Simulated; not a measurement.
# Run report: MnH$_{8}$O$_{4}$ (charge +1), geometry relaxation (part 1 of 2)

- system: MnH$_{8}$O$_{4}$, charge +1, multiplicity 5
- method: UHF/def2-SVP

Figures and captions count atoms from 1; the log counts them from 0 in places.

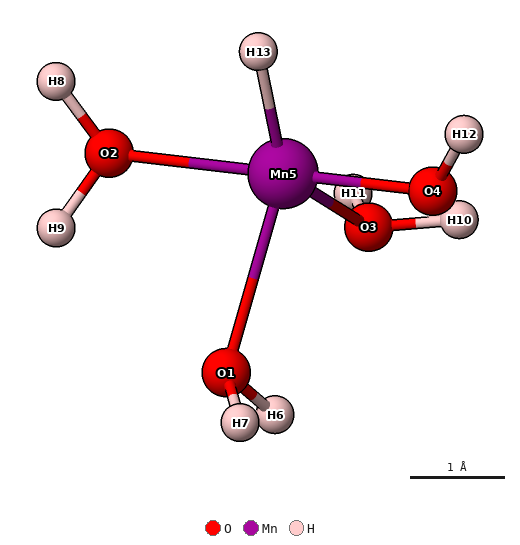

The input geometry (ball-and-stick view, seen at a tilt; atoms are numbered from 1 in the order of the input). Sticks mark near contacts.

### Input file
```yaml
crystal:
  periodic: [false, false, false]
  atoms:
    - { symbol: O, position_ang: [0.30591454, -0.5480096, 1.69745197] }
    - { symbol: O, position_ang: [-0.78136809, -1.76869329, -0.54884052] }
    - { symbol: O, position_ang: [1.77651133, -0.07975939, -0.71512508] }
    - { symbol: O, position_ang: [0.04672227, 1.92276309, -0.0405814] }
    - { symbol: Mn, position_ang: [-0.34409896, 0.22098243, -0.27147171] }
    - { symbol: H, position_ang: [1.28584927, -0.53110676, 1.71969053] }
    - { symbol: H, position_ang: [0.02686594, -0.05555944, 2.49659504] }
    - { symbol: H, position_ang: [-1.57198791, -2.04610484, -1.05325407] }
    - { symbol: H, position_ang: [-0.7467235, -2.31769962, 0.26219037] }
    - { symbol: H, position_ang: [2.1280622, 0.82395734, -0.86549159] }
    - { symbol: H, position_ang: [2.18296236, -0.65375079, -1.39462498] }
    - { symbol: H, position_ang: [-0.5514413, 2.63630835, -0.33649245] }
    - { symbol: H, position_ang: [-1.67540815, 0.59274253, -1.0292361] }
magnetization:
  spin_polarized: true
  initial_magnetization: 4
total_charge: 1
basis:
  gaussian: { orbitals: def2-SVP }
hamiltonian:
  xc: hf
relax:
  f_tol: 0.004
  max_steps: 150
```

Machine: 4 threads of Arm Neoverse N1, 98 GiB of memory available, shared host.

Launch command:
```bash
dft run input.yaml --threads 4 --pin off --max-ram 10240MiB --backend cpu --events-out ev --progress --plain --runs-dir out
```

### Output
```
The last accepted step is kept in [file] (removed where the run ends without a failure and the disk answers)
Engine: dft, aarch64-unknown-linux-gnu
Functional definition: HF
  exchange = exact_x
  correlation = 0
1394 factors; integrals over basis functions are off by at most 5.2e-4 eV
mean field evaluation 1: about -39536.0519 eV, gradient 5.1e1 eV
mean field evaluation 2: about -39536.2983 eV, gradient 5.1e1 eV
mean field evaluation 4: about -39547.4720 eV, gradient 5.4e0 eV
mean field evaluation 8: about -39548.1055 eV, gradient 1.5e0 eV
mean field evaluation 16: about -39548.3442 eV, gradient 7.4e-3 eV
mean field evaluation 32: about -39494.3672 eV, gradient 3.7e1 eV
mean field evaluation 64: about -39548.3442 eV, gradient 2.1e-3 eV
mean field evaluation 96: about -39548.3442 eV, gradient 5.9e-3 eV
mean field -39548.34420946 eV, -1453.3748428671 hartree, gradient 1.9e-5 eV, S^2 6.530478; 4 other end points of the search recorded, 0 dependent functions left out
the calculation of the forces begins
reference -39548.34420946 eV, -1453.3748428671 hartree; 34, 30 occupied and 93, 97 virtual orbitals, 1394 factors
relax step   1: F+E_penalty+E_count = -39548.34420946 eV  Δ(F+E_penalty+E_count) = +0.000e0 eV  max|allowed force component| = 3.395e0 eV/Å  Δτ_max = 0.0000 Å  (246 SCF iters, accepted)
these checks for a lower state are left out or cut short: starts, cluster_reference, orbital_swaps, neighbouring_geometries, increment
1394 factors; integrals over basis functions are off by at most 5.3e-4 eV
mean field evaluation 128: about -39548.7776 eV, gradient 7.9e-3 eV
mean field -39548.77767142 eV, -1453.3907723005 hartree, gradient 2.0e-5 eV, S^2 6.689296; 0 other end points of the search recorded, 0 dependent functions left out
[... from here on the field's lines of each further geometry are left out, up to the last ...]
relax step   2: F+E_penalty+E_count = -39548.77767142 eV  Δ(F+E_penalty+E_count) = -4.335e-1 eV  max|allowed force component| = 1.497e0 eV/Å  Δτ_max = 0.1510 Å  (58 SCF iters, accepted)
relax step   3: F+E_penalty+E_count = -39549.00712502 eV  Δ(F+E_penalty+E_count) = -2.295e-1 eV  max|allowed force component| = 7.801e-1 eV/Å  Δτ_max = 0.1997 Å  (60 SCF iters, accepted)
relax step   4: F+E_penalty+E_count = -39549.11669432 eV  Δ(F+E_penalty+E_count) = -1.096e-1 eV  max|allowed force component| = 4.752e-1 eV/Å  Δτ_max = 0.1944 Å  (70 SCF iters, accepted)
relax step   5: F+E_penalty+E_count = -39549.13113335 eV  Δ(F+E_penalty+E_count) = -1.444e-2 eV  max|allowed force component| = 4.748e-1 eV/Å  Δτ_max = 0.2000 Å  (51 SCF iters, accepted)
relax step   6: F+E_penalty+E_count = -39549.14734727 eV  Δ(F+E_penalty+E_count) = -1.621e-2 eV  max|allowed force component| = 5.161e-1 eV/Å  Δτ_max = 0.1425 Å  (47 SCF iters, accepted)
relax step   7: F+E_penalty+E_count = -39549.14401229 eV  Δ(F+E_penalty+E_count) = +3.335e-3 eV  max|allowed force component| = 1.160e0 eV/Å  Δτ_max = 0.1511 Å  (48 SCF iters, rejected (line search))
relax step   8: F+E_penalty+E_count = -39549.16772751 eV  Δ(F+E_penalty+E_count) = -2.038e-2 eV  max|allowed force component| = 3.832e-1 eV/Å  Δτ_max = 0.0756 Å  (48 SCF iters, accepted)
relax step   9: F+E_penalty+E_count = -39549.18591569 eV  Δ(F+E_penalty+E_count) = -1.819e-2 eV  max|allowed force component| = 2.634e-1 eV/Å  Δτ_max = 0.0980 Å  (47 SCF iters, accepted)
relax step  10: F+E_penalty+E_count = -39549.20006325 eV  Δ(F+E_penalty+E_count) = -1.415e-2 eV  max|allowed force component| = 3.588e-1 eV/Å  Δτ_max = 0.1451 Å  (45 SCF iters, accepted)
relax step  11: F+E_penalty+E_count = -39549.20989700 eV  Δ(F+E_penalty+E_count) = -9.834e-3 eV  max|allowed force component| = 2.833e-1 eV/Å  Δτ_max = 0.1170 Å  (46 SCF iters, accepted)
relax step  12: F+E_penalty+E_count = -39549.21795447 eV  Δ(F+E_penalty+E_count) = -8.057e-3 eV  max|allowed force component| = 6.145e-1 eV/Å  Δτ_max = 0.1978 Å  (43 SCF iters, accepted)
relax step  13: F+E_penalty+E_count = -39549.23401880 eV  Δ(F+E_penalty+E_count) = -1.606e-2 eV  max|allowed force component| = 2.252e-1 eV/Å  Δτ_max = 0.1642 Å  (44 SCF iters, accepted)
relax step  14: F+E_penalty+E_count = -39549.24539934 eV  Δ(F+E_penalty+E_count) = -1.138e-2 eV  max|allowed force component| = 8.826e-2 eV/Å  Δτ_max = 0.1513 Å  (44 SCF iters, accepted)
relax step  15: F+E_penalty+E_count = -39549.25806791 eV  Δ(F+E_penalty+E_count) = -1.267e-2 eV  max|allowed force component| = 1.585e-1 eV/Å  Δτ_max = 0.1950 Å  (31 SCF iters, accepted)
relax step  16: F+E_penalty+E_count = -39549.26638372 eV  Δ(F+E_penalty+E_count) = -8.316e-3 eV  max|allowed force component| = 2.436e-1 eV/Å  Δτ_max = 0.1951 Å  (31 SCF iters, accepted)
relax step  17: F+E_penalty+E_count = -39549.26800066 eV  Δ(F+E_penalty+E_count) = -1.617e-3 eV  max|allowed force component| = 2.346e-1 eV/Å  Δτ_max = 0.1820 Å  (31 SCF iters, accepted)
relax step  18: F+E_penalty+E_count = -39549.27037614 eV  Δ(F+E_penalty+E_count) = -2.375e-3 eV  max|allowed force component| = 2.441e-1 eV/Å  Δτ_max = 0.1412 Å  (30 SCF iters, accepted)
relax step  19: F+E_penalty+E_count = -39549.27399974 eV  Δ(F+E_penalty+E_count) = -3.624e-3 eV  max|allowed force component| = 6.963e-2 eV/Å  Δτ_max = 0.0468 Å  (30 SCF iters, accepted)
relax step  20: F+E_penalty+E_count = -39549.27446410 eV  Δ(F+E_penalty+E_count) = -4.644e-4 eV  max|allowed force component| = 5.178e-2 eV/Å  Δτ_max = 0.0685 Å  (31 SCF iters, accepted)
relax step  21: F+E_penalty+E_count = -39549.27499811 eV  Δ(F+E_penalty+E_count) = -5.340e-4 eV  max|allowed force component| = 6.940e-2 eV/Å  Δτ_max = 0.0695 Å  (44 SCF iters, accepted)
relax step  22: F+E_penalty+E_count = -39549.27540503 eV  Δ(F+E_penalty+E_count) = -4.069e-4 eV  max|allowed force component| = 4.011e-2 eV/Å  Δτ_max = 0.0153 Å  (45 SCF iters, accepted)
relax step  23: F+E_penalty+E_count = -39549.27570728 eV  Δ(F+E_penalty+E_count) = -3.023e-4 eV  max|allowed force component| = 1.836e-2 eV/Å  Δτ_max = 0.0216 Å  (44 SCF iters, accepted)
relax step  24: F+E_penalty+E_count = -39549.27590376 eV  Δ(F+E_penalty+E_count) = -1.965e-4 eV  max|allowed force component| = 4.480e-3 eV/Å  Δτ_max = 0.0192 Å  (45 SCF iters, accepted)
relax step  25: F+E_penalty+E_count = -39549.27592544 eV  Δ(F+E_penalty+E_count) = -2.168e-5 eV  max|allowed force component| = 7.833e-2 eV/Å  Δτ_max = 0.0434 Å  (44 SCF iters, accepted)
relax step  26: F+E_penalty+E_count = -39549.27602123 eV  Δ(F+E_penalty+E_count) = -9.579e-5 eV  max|allowed force component| = 2.713e-2 eV/Å  Δτ_max = 0.0069 Å  (46 SCF iters, accepted)
relax step  27: F+E_penalty+E_count = -39549.27610658 eV  Δ(F+E_penalty+E_count) = -8.535e-5 eV  max|allowed force component| = 6.329e-3 eV/Å  Δτ_max = 0.0102 Å  (47 SCF iters, accepted)
relax step  28: F+E_penalty+E_count = -39549.27612490 eV  Δ(F+E_penalty+E_count) = -1.832e-5 eV  max|allowed force component| = 1.062e-2 eV/Å  Δτ_max = 0.0120 Å  (44 SCF iters, accepted)
relax step  29: F+E_penalty+E_count = -39549.27614277 eV  Δ(F+E_penalty+E_count) = -1.787e-5 eV  max|allowed force component| = 8.022e-3 eV/Å  Δτ_max = 0.0090 Å  (45 SCF iters, accepted)
relax step  30: F+E_penalty+E_count = -39549.27615101 eV  Δ(F+E_penalty+E_count) = -8.237e-6 eV  max|allowed force component| = 5.092e-3 eV/Å  Δτ_max = 0.0052 Å  (46 SCF iters, accepted)
the calculation of the forces begins
reference -39549.27615814 eV, -1453.4090913495 hartree; 34, 30 occupied and 93, 97 virtual orbitals, 1393 factors
relax step  31: F+E_penalty+E_count = -39549.27615814 eV  Δ(F+E_penalty+E_count) = -7.129e-6 eV  max|allowed force component| = 2.559e-3 eV/Å  Δτ_max = 0.0076 Å  (46 SCF iters, accepted)
1393 factors; integrals over basis functions are off by at most 4.6e-4 eV
mean field evaluation 384: about -39548.9936 eV, gradient 3.2e-3 eV
mean field evaluation 416: about -39500.9801 eV, gradient 4.0e1 eV
mean field evaluation 448: about -39549.2762 eV, gradient 1.5e-4 eV
mean field evaluation 480: about -39546.2699 eV, gradient 7.2e-8 eV
mean field evaluation 512: about -39531.7655 eV, gradient 5.4e1 eV
mean field evaluation 544: about -39546.1257 eV, gradient 1.7e0 eV
mean field evaluation 576: about -39544.7226 eV, gradient 4.8e0 eV
mean field evaluation 608: about -39548.7856 eV, gradient 5.4e0 eV
```

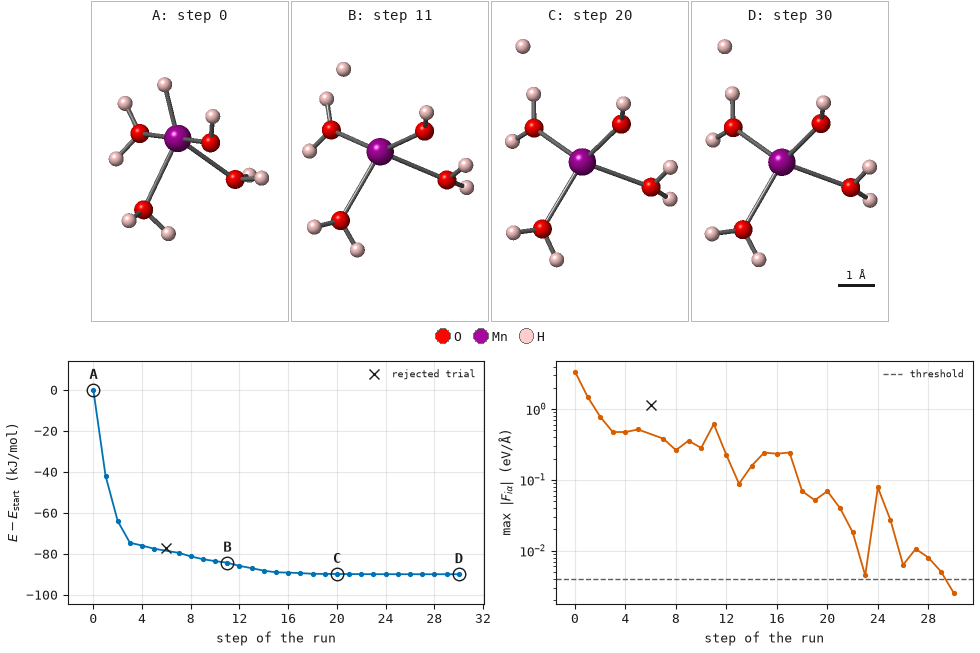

Frames of the relaxation (ball-and-stick view, seen at a tilt) above the curves, on which the letters mark them (the first geometry is step 0 here and step 1 in the log).

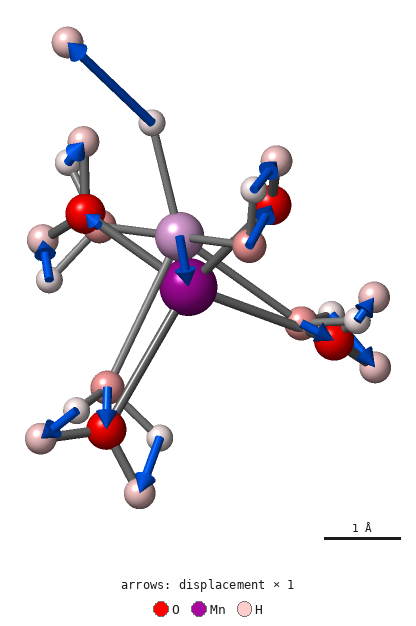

Start (faint) and end (solid) with the displacements as blue arrows, at true length (ball-and-stick view, seen at a tilt). The two geometries are laid on each other by the best rigid fit. The atom that moves furthest after the best rigid fit is H13 (1.88 Å). Largest moves by element: H 1.88 Å, O 0.87 Å, Mn 0.71 Å. Among the contacts that change: Mn5–H13 1.576 → 3.937 Å, O2–Mn5 2.056 → 2.200 Å, O4–Mn5 1.761 → 1.880 Å, O4–H12 0.977 → 0.940 Å. Bonds break: Mn5–H13 (1.58 → 3.94 Å). Among the angles that change: O2–Mn5–O4 179.4° → 118.7°, O1–Mn5–O4 98.9° → 133.2°, Mn5–O4–H12 122.0° → 147.9°. The energy falls by 89.9 kJ/mol in 30 geometry steps. Largest force component: 3.4 eV/Å at the start, 0.0026 eV/Å at the end. The line search rejected the trial step at point 6 (counted from 0) and went back. (Atoms are counted from 1 in the order of the input.)

```
mean field -39549.27615814 eV, -1453.4090913495 hartree, gradient 2.4e-5 eV, S^2 7.004405; 5 other end points of the search recorded, 0 dependent functions left out
the calculation of the forces begins
reference -39549.27615814 eV, -1453.4090913495 hartree; 34, 30 occupied and 93, 97 virtual orbitals, 1393 factors
Total energy: -39549.27615814 eV, -1453.4090913495 hartree
Atom 0 at     0.646216    -0.552159     2.160673 Å, force     0.001081     0.000204    -0.000242 eV/Å
Atom 1 at    -1.048470    -1.718637    -0.524585 Å, force     0.001222     0.001273     0.001247 eV/Å
Atom 2 at     2.234789     0.068127    -0.804624 Å, force     0.001952    -0.001221    -0.001496 eV/Å
Atom 3 at     0.027206     1.612648    -0.839114 Å, force    -0.001753     0.002559    -0.000406 eV/Å
Atom 4 at     0.229816    -0.025847     0.060227 Å, force     0.000027    -0.001730     0.000864 eV/Å
Atom 5 at     1.507501    -0.450962     2.552008 Å, force    -0.000696    -0.000253     0.000136 eV/Å
Atom 6 at     0.029398    -0.642882     2.878554 Å, force    -0.000228     0.000021     0.000480 eV/Å
Atom 7 at    -1.687581    -1.619523    -1.222812 Å, force    -0.001493     0.000107    -0.001961 eV/Å
Atom 8 at    -1.057330    -2.633060    -0.266828 Å, force     0.000410    -0.001839     0.000797 eV/Å
Atom 9 at     2.095747     0.902237    -1.255014 Å, force    -0.001493     0.001675     0.000405 eV/Å
Atom 10 at     3.014249    -0.349171    -1.144169 Å, force     0.000074    -0.000453     0.000642 eV/Å
Atom 11 at    -0.481721     2.391449    -0.970226 Å, force     0.001173    -0.000999    -0.000245 eV/Å
Atom 12 at    -3.427960     1.213849    -0.703280 Å, force    -0.000276     0.000656    -0.000221 eV/Å
Dipole moment:     0.046688    -1.121746     0.618599 e Å
```

### Trajectory as extended XYZ (Å, eV, eV/Å), 17 of the 31 frames kept, from step=1 to step=31
```
13
Properties=species:S:1:pos:R:3:forces:R:3 step=1 energy=-39548.34421
O     0.3059   -0.5480    1.6975    1.1905   0.8460   1.5591
O    -0.7814   -1.7687   -0.5488   -1.5030  -1.6640   0.4549
O     1.7765   -0.0798   -0.7151    1.4312   0.3990  -1.6367
O     0.0467    1.9228   -0.0406   -1.0173   3.3954  -0.4903
Mn   -0.3441    0.2210   -0.2715    0.7418  -1.9339   0.4477
H     1.2858   -0.5311    1.7197   -1.4805  -0.1151   0.0143
H     0.0269   -0.0556    2.4966    0.3969  -0.7991  -1.1578
H    -1.5720   -2.0461   -1.0533    1.2249   0.2493   0.6884
H    -0.7467   -2.3177    0.2622    0.0183   0.6999  -1.2635
H     2.1281    0.8240   -0.8655   -0.4831  -1.3144   0.3206
H     2.1830   -0.6538   -1.3946   -0.5344   0.8368   1.1208
H    -0.5514    2.6363   -0.3365    1.2622  -1.0571   0.6525
H    -1.6754    0.5927   -1.0292   -1.2475   0.4572  -0.7101
13
Properties=species:S:1:pos:R:3:forces:R:3 step=3 energy=-39549.00712
O     0.3460   -0.5646    1.7631    0.6169   0.0663   0.1416
O    -0.8987   -1.8359   -0.5097   -0.1319  -0.7801   0.5447
O     1.8141   -0.0527   -0.7689    0.4764   0.4349  -0.1739
O    -0.0162    2.0687   -0.2302   -0.1155   0.4022  -0.0508
Mn   -0.3257    0.2280   -0.2416    0.4515  -0.7024   0.2529
H     1.2971   -0.6910    1.8249   -0.5832   0.0546  -0.0199
H     0.0894   -0.1252    2.5676   -0.0222  -0.0784   0.0045
H    -1.6074   -2.1937   -1.0405    0.2197   0.0709   0.1064
H    -0.7192   -2.4714    0.1976   -0.1803   0.5910  -0.6949
H     2.2074    0.8263   -0.8032   -0.2880  -0.4928  -0.0109
H     2.3093   -0.6051   -1.3645   -0.0640   0.0487   0.0949
H    -0.6085    2.7558   -0.4916    0.0888   0.1310   0.0358
H    -1.8058    0.8569   -0.9821   -0.4683   0.2541  -0.2304
```

Cost: the run behind this (13 atoms in its input) took 2.2 min of wall time on 4 threads of Arm Neoverse N1. The machine was shared, so the time is rough. The program was a development build.
